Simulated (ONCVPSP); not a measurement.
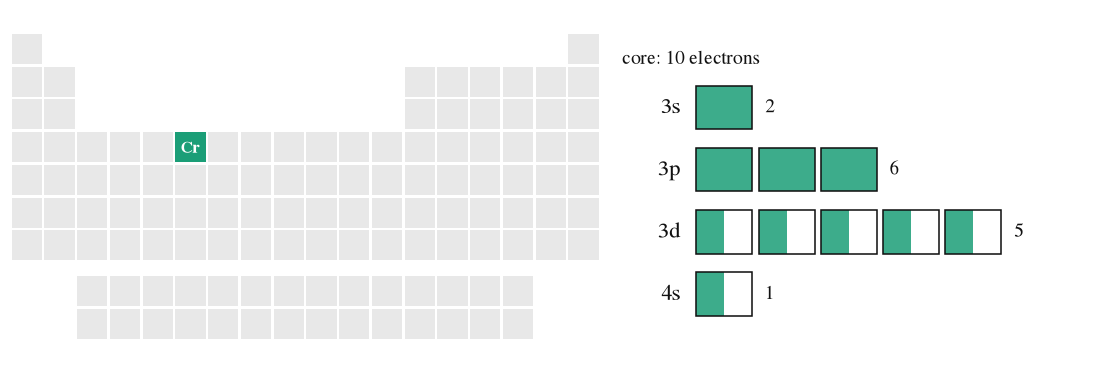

Figure 1. Left, the place of chromium in the periodic table; right, the valence shells of the reference configuration: a box for each of the 2l + 1 orbitals, shaded by the share of the shell that is filled, with the electron count at the right.

## Run report: Cr, pseudopotential generation

- system: chromium (Cr, Z = 24), core [Ne], reference valence 3s2 3p6 3d5 4s1, valence charge 14.
- method: ONCV potential, PBE, scalar-relativistic, made with ONCVPSP 4.0.1

The input:
```
# ATOM AND REFERENCE CONFIGURATION
# atsym  z   nc   nv     iexc    psfile
  Cr 24.00    3    4        4      upf
#
#   n    l    f
    1    0    2.00
    2    0    2.00
    2    1    6.00
    3    0    2.00
    3    1    6.00
    3    2    5.00
    4    0    1.00
#
# PSEUDOPOTENTIAL AND OPTIMIZATION
# lmax
    3
#
#   l,   rc,      ep,       ncon, nbas, qcut
    0    1.80    0.00    4    8    8.80
    1    0.95    0.00    4    7    7.90
    2    1.20    0.00    4    9   14.90
    3    1.85    0.18    3    6    6.90
#
# LOCAL POTENTIAL
# lloc, lpopt,  rc(5),   dvloc0
    4    5    0.80    0.00
#
# VANDERBILT-KLEINMAN-BYLANDER PROJECTORs
# l, nproj, debl
    0    2    1.80
    1    2    1.90
    2    1    0.80
    3    2    3.60
#
# MODEL CORE CHARGE
# icmod, fcfact, rcfact
    3    3.75    1.60
#
# LOG DERIVATIVE ANALYSIS
# epsh1, epsh2, depsh
   -4.00    5.00    0.02
#
# OUTPUT GRID
# rlmax, drl
    6.00    0.01
#
# TEST CONFIGURATIONS
# ncnf
    4
# nvcnf
#   n    l    f
    4
    3    0    2.00
    3    1    6.00
    3    2    5.00
    4    0    0.00
#
    4
    3    0    2.00
    3    1    6.00
    3    2    4.00
    4    0    0.00
#
    4
    3    0    2.00
    3    1    6.00
    3    2    3.00
    4    0    0.00
#
    4
    3    0    1.00
    3    1    6.00
    3    2    5.00
    4    0    1.00
#
```

Run as:
```bash
oncvpsp.x < Cr.dat > Cr.out
```

Output (extracts):
```
ONCVPSP  (Optimized Norm-Conservinng Vanderbilt PSeudopotential)
scalar-relativistic version 4.0.1

#   n    l    f        energy (Ha)
    1    0    2.00    -2.1612152E+02
    2    0    2.00    -2.4517176E+01
    2    1    6.00    -2.0605301E+01
    3    0    2.00    -2.7191384E+00
    3    1    6.00    -1.6700090E+00
    3    2    5.00    -1.0706025E-01
    4    0    1.00    -1.4726729E-01

Reference configufation results
  iterations    45
  all-electron total energy (Ha)   -1.05052795D+03

Begin loop to  construct optimized pseudo wave functions
and semi-local pseudopoentials for all angular momenta

Calculating optimized projector #   1

 for l=   0

    Fraction of norm inside rc  0.983825
    Optimizing pswf for qcut=   8.80 a_B^-1,  ecut=  38.70 Ha
    Residual kinetic energy error=  4.72D-09 Ha

    Energy error per electron        Cutoff
         Ha          eV             Ha
         0.01000     0.27211        7.26
         0.00100     0.02721       14.52
         0.00010     0.00272       22.02
         0.00001     0.00027       26.88

Calculating optimized projector #   2

 for l=   0

    Fraction of norm inside rc  0.075169
    Optimizing pswf for qcut=   8.80 a_B^-1,  ecut=  38.70 Ha
    Residual kinetic energy error=  4.63D-09 Ha

    Energy error per electron        Cutoff
         Ha          eV             Ha
         0.01000     0.27211        5.13
         0.00100     0.02721        9.13
         0.00010     0.00272       21.33
         0.00001     0.00027       27.08

   Wellstate for l =  1  n =  4
     eigenvalue =   0.2300
     asymptotic potential =   0.7300
     half-point radius =  3.9632

Calculating optimized projector #   1

 for l=   1

    Fraction of norm inside rc  0.544380
    Optimizing pswf for qcut=   7.90 a_B^-1,  ecut=  31.23 Ha
    Residual kinetic energy error=  1.36D-03 Ha

    Energy error per electron        Cutoff
         Ha          eV             Ha
         0.01000     0.27211       18.99
         0.00100     0.02721       39.86
         0.00010     0.00272      145.71
         0.00001     0.00027      172.14

Calculating optimized projector #   2

 for l=   1

    Fraction of norm inside rc  0.046000
    Optimizing pswf for qcut=   7.90 a_B^-1,  ecut=  31.23 Ha
    Residual kinetic energy error=  1.50D-04 Ha

    Energy error per electron        Cutoff
         Ha          eV             Ha
         0.01000     0.27211       14.79
         0.00100     0.02721       20.67
         0.00010     0.00272       39.33
         0.00001     0.00027      141.21

Calculating optimized projector #   1

 for l=   2

    Fraction of norm inside rc  0.480037
    Optimizing pswf for qcut=  14.92 a_B^-1,  ecut= 111.26 Ha
    Residual kinetic energy error=  8.98D-06 Ha

    Energy error per electron        Cutoff
         Ha          eV             Ha
         0.01000     0.27211       55.47
         0.00100     0.02721       70.00
         0.00010     0.00272       82.56
         0.00001     0.00027      101.17

   Wellstate for l =  3  n =  4
     eigenvalue =   0.1800
     asymptotic potential =   0.6800
     half-point radius = 14.4504

   Wellstate for l =  3  n =  6
     eigenvalue =   3.7800
     asymptotic potential =   4.2800
     half-point radius =  3.7113

Calculating optimized projector #   1

 for l=   3

    Fraction of norm inside rc  0.000210
    Optimizing pswf for qcut=   6.89 a_B^-1,  ecut=  23.76 Ha
    Residual kinetic energy error=  1.80D-09 Ha

    Energy error per electron        Cutoff
         Ha          eV             Ha
         0.01000     0.27211        0.39
         0.00100     0.02721        0.88
         0.00010     0.00272        2.20
         0.00001     0.00027        6.56

Calculating optimized projector #   2

 for l=   3

    Fraction of norm inside rc  0.188960
    Optimizing pswf for qcut=   6.89 a_B^-1,  ecut=  23.76 Ha
    Residual kinetic energy error=  4.39D-04 Ha

    Energy error per electron        Cutoff
         Ha          eV             Ha
         0.01000     0.27211       16.99
         0.00100     0.02721       22.08
         0.00010     0.00272       37.59
         0.00001     0.00027       62.96

Construct Vanderbilt / Kleinmman-Bylander projectors

B matrix Hermiticity error, ll=   0
   1   2    1.7951E-04

  Orthonormal projector coefficients  1.3216E+01  1.6818E+00

B matrix Hermiticity error, ll=   1
   1   2    1.7559E-04

  Orthonormal projector coefficients  1.0884E+01  3.5014E+00

B matrix Hermiticity error, ll=   3
   1   2   -3.0703E-06

  Orthonormal projector coefficients -1.6550E+01 -1.4674E+00

Model core correction analysis
  based on d2Exc/dn_idn_j

d2excae - all-electron derivatives

   -4.180235D-02   -3.826241D-02   -2.366861D-02   -1.802919D-03
   -3.826274D-02   -3.623130D-02   -2.358604D-02   -2.225101D-03
   -2.366913D-02   -2.358634D-02   -2.132439D-02   -1.001994D-02
   -1.802591D-03   -2.224368D-03   -1.001582D-02   -3.307254D-02

d2excps - pseudofunction derivatives with no core correction

   -5.075199D-02   -3.882014D-02   -2.551648D-02   -2.451500D-03
   -3.882143D-02   -3.760569D-02   -2.588112D-02   -2.230361D-03
   -2.551724D-02   -2.588143D-02   -2.263131D-02   -1.008788D-02
   -2.451748D-03   -2.229624D-03   -1.008377D-02   -3.310929D-02

rms 2nd derivative error    2.531474E-03

rmatch, rhocmatch    0.4598   30.1995

Teter function model core charge with specified parameters

d2excps - pseudofunction derivatives with core correction

   -3.642367D-02   -3.411306D-02   -2.274862D-02   -1.612016D-03
   -3.411290D-02   -3.496044D-02   -2.405236D-02   -1.954334D-03
   -2.274880D-02   -2.405264D-02   -2.133966D-02   -9.930222D-03
   -1.611652D-03   -1.953585D-03   -9.926107D-03   -3.306063D-02

rms 2nd derivative error    2.051643E-03

Pseudoatom total energy  -87.346215

Diagnostic tests using Vanderbilt-Kleinman-Bylander pseudopotentials
  1 or more projectors used as specified by nproj input data

   l    rcore       rmatch      e in        delta e   norm test  slope test

   0   1.8093397   1.8642752  -2.7191384   0.0000020   1.0001522   1.0001317
   0   1.8093397   1.8642752  -0.1472673   0.0000010   1.0000164   1.0000124

   1   0.9539732   0.9829379  -1.6700090  -0.0000340   1.0001348   1.0001913
   1   0.9539732   0.9829379   0.2299910   0.0000103   1.0003269   1.0003269

   2   1.2046404   1.2412159  -0.1070602   0.0000047   1.0000058   1.0000032

   3   1.8531562   1.9094221   0.1800000  -0.0000231   1.0003623   1.0003623
   3   1.8531562   1.9094221   3.7800000   0.0000569   0.9994927   0.9994927

 Testing for bound ghosts
   n   l    E NL Schr. Eq   E Basis Diag.   E Cutoff

   1   0       -2.719136       -2.719134     80.98
   2   0       -0.147266       -0.101021     80.98

   2   1       -1.670043       -1.663739    243.49

   3   2       -0.107056       -0.077436    236.95

 Testing for highly-localized positive-energy ghosts
       l    <radius>/rc     E Basis Diag.   E Cutoff

       3        0.389920        0.743333     61.41  WARNING - GHOST(+)

Test configuration 0

   n   l     f        eae           eps        diff
   1   0  2.0000 -216.12151506
   2   0  2.0000  -24.51717551
   2   1  6.0000  -20.60530078
   3   0  2.0000   -2.71913842   -2.71913641    2.01D-06
   3   1  6.0000   -1.67000899   -1.67004294   -3.40D-05
   3   2  5.0000   -0.10706025   -0.10705555    4.69D-06
   4   0  1.0000   -0.14726729   -0.14726626    1.02D-06

    Total energies and differences
      AE_ref= -1.05052795D+03  AE_tst= -1.05052795D+03  dif=  0.00D+00
      PS_ref= -8.73462146D+01  PS_tst= -8.73462146D+01  dif= -5.68D-14
      PSP excitation error=  5.68D-14

Test configuration 1

   n   l     f        eae           eps        diff
   1   0  2.0000 -216.38041077
   2   0  2.0000  -24.76630002
   2   1  6.0000  -20.85527375
   3   0  2.0000   -2.97610283   -2.97572772    3.75D-04
   3   1  6.0000   -1.92842173   -1.92831539    1.06D-04
   3   2  5.0000   -0.36288425   -0.36290071   -1.65D-05

    Total energies and differences
      AE_ref= -1.05052795D+03  AE_tst= -1.05027432D+03  dif=  2.54D-01
      PS_ref= -8.73462146D+01  PS_tst= -8.70925985D+01  dif=  2.54D-01
      PSP excitation error=  1.52D-05

Test configuration 2

   n   l     f        eae           eps        diff
   1   0  2.0000 -216.90515256
   2   0  2.0000  -25.30647823
   2   1  6.0000  -21.39391800
   3   0  2.0000   -3.49658088   -3.49780598   -1.23D-03
   3   1  6.0000   -2.44236908   -2.44271577   -3.47D-04
   3   2  4.0000   -0.83993251   -0.83995108   -1.86D-05

    Total energies and differences
      AE_ref= -1.05052795D+03  AE_tst= -1.04968441D+03  dif=  8.44D-01
      PS_ref= -8.73462146D+01  PS_tst= -8.65026421D+01  dif=  8.44D-01
      PSP excitation error= -2.65D-05

Test configuration 3

psatom: WARNING lschvkbb convergence error n,l,iter=   3   2   3
ea(ii),et,emin,emax -1.070556E-01 -1.177611E-01 -1.177611E-01 -1.177611E-01
run_config: WARNING for fully non-local PS atom, stg. 1
 WARNING no output for configuration 4

Test configuration 4

   n   l     f        eae           eps        diff
   1   0  2.0000 -216.75539299
   2   0  2.0000  -25.07032269
   2   1  6.0000  -21.16536333
   3   0  1.0000   -3.21169632   -3.22677035   -1.51D-02
   3   1  6.0000   -2.15532420   -2.15824849   -2.92D-03
   3   2  5.0000   -0.54856181   -0.55075504   -2.19D-03
   4   0  1.0000   -0.42450312   -0.42453130   -2.82D-05

    Total energies and differences
      AE_ref= -1.05052795D+03  AE_tst= -1.04757880D+03  dif=  2.95D+00
      PS_ref= -8.73462146D+01  PS_tst= -8.43896293D+01  dif=  2.96D+00
      PSP excitation error= -7.44D-03
```

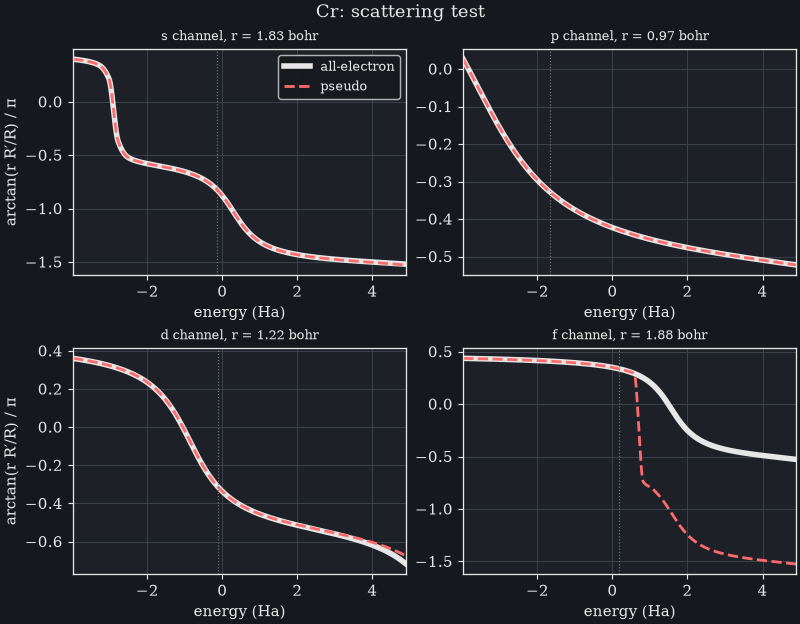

Figure 2. Unwrapped phase arctan(r R′/R) in units of π against energy, all-electron (solid) and pseudo (dashed); the pseudo phase is matched to the all-electron one at the reference energy. Here R(r) is the radial function. A near-vertical step is a level narrower than the spacing of the points behind the curves. The dotted line marks the reference energy of the channel.

- Ghost states: Going away from the reference energies, the phases part by more than π/2 in: f at about 0.7 Ha (above its reference energy, pseudo phase lower, at the flagged ghost). Such a step is either a state that only one of the two atoms has or an ordinary level shifted in energy. The separate test gives: no bound ghost flagged; GHOST(+) flagged for f at 20.2 eV.
- Range over which the phases agree within 0.05 rad: s: over the whole range drawn; p: over the whole range drawn; d: up to about 4.1 Ha; f: up to about 0.7 Ha.

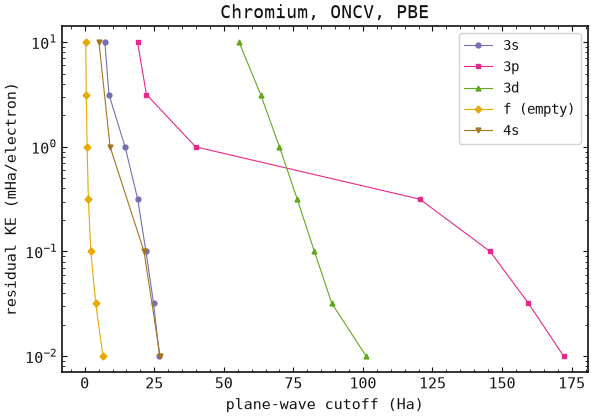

Figure 3. Residual kinetic energy of the pseudo-waves (the first of each channel, and further valence shells) beyond the plane-wave cutoff, as the generator prints it.

- Cutoffs for 1 mHa per electron: 3d: 70 Ha; 3p: 40 Ha; 3s: 15 Ha; 4s: 9.1 Ha; f (empty): 0.9 Ha.
- Hardest wave at 1 mHa per electron: 3d, with rc = 1.20 bohr and qcut = 14.9 1/bohr. The optimisation minimises, but can't always remove, the kinetic energy above qcut²/2 = 111.0 Ha, and a larger rc would as a rule soften the wave at some cost in transferability.
- Cutoffs for the occupied states: 70 Ha for 1 mHa and 146 Ha for 0.1 mHa per electron. The first is set by 3d.

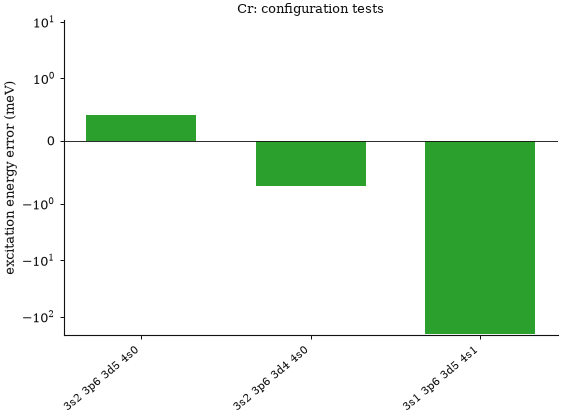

Figure 4. Errors, all-electron minus pseudo, of the energies of valence configurations relative to the unpolarised reference 3s2 3p6 3d5 4s1. Not all tests gave a result: 1 of 4 tests not solved.

- Worst configuration: 3s1 3p6 3d5 4s1 (charge +1): the error is -202 meV on an all-electron energy of +80.25 eV relative to the reference, or 0.25 %.
- Errors in meV: 3s2 3p6 3d5 4s0: +0.4; 3s2 3p6 3d4 4s0: -0.7; 3s1 3p6 3d5 4s1: -202.
- Configurations within 10 meV and within 50 meV: 2 and 2 of 3.

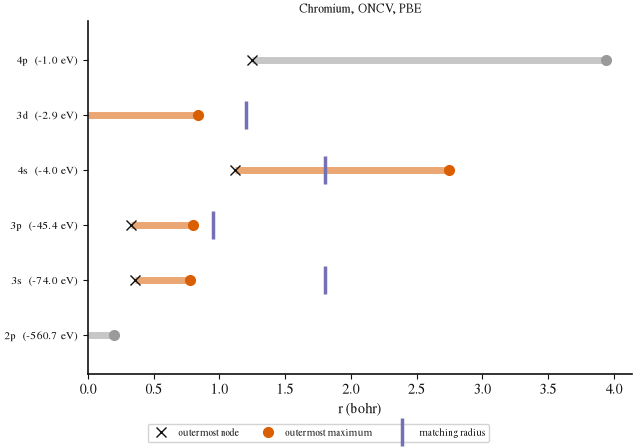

Figure 5. Outer shells of the all-electron reference atom: each bar runs from the outermost node (or the nucleus) to the outermost maximum of u(r); the tick is the radius chosen for the pseudo-wave. Shells without a tick have no pseudo-wave of their own. Levels, nodes and maxima are from ld1.x, scalar-relativistic.

- Radii against the shells: 3s: 1.80 bohr, outside the maximum; 3p: 0.95 bohr, outside the maximum; 4s: 1.80 bohr, between node and maximum; 3d: 1.20 bohr, outside the maximum.

Key numbers:

- outcome: generated, with a spurious state above the valence levels
- cutoffs needed: 70 Ha and 146 Ha (the cutoffs at which the residual kinetic energy of the hardest occupied pseudo-wave falls to 1 and 0.1 mHa per electron)
- ghost test: no bound ghost flagged; GHOST(+) flagged for f at 20.2 eV
- configuration tests: 1 of 4 tests not solved
- rms error of d²Exc/dni dnj: 2.53 mHa without and 2.05 mHa with the model core
- largest excitation error among the tests solved: -202 meV (all-electron minus pseudo) for 3s1 3p6 3d5 4s1
- clearest signs, in the scattering phases, of states that the all-electron atom lacks: f near 0.7 Ha
- range over which the phases arctan(r R′/R) at the test radius agree within 0.05 rad (a looser test near the poles than one of phase shifts): s: over the whole range computed; p: over the whole range computed; d: up to about 4.1 Ha; f: up to about 0.7 Ha
- hardware: 1 CPU thread, shared host
- wall time: 4.8 s

Notes:

The scattering phases show an f state near 0.7 Ha, 0.6 Ha above the channel's reference energy, that the all-electron atom lacks, which is too close to the valence region for the potential to be used. Warnings of the program, in the generation or the tests: psatom: WARNING lschvkbb convergence error n,l,iter= 3 2 3.
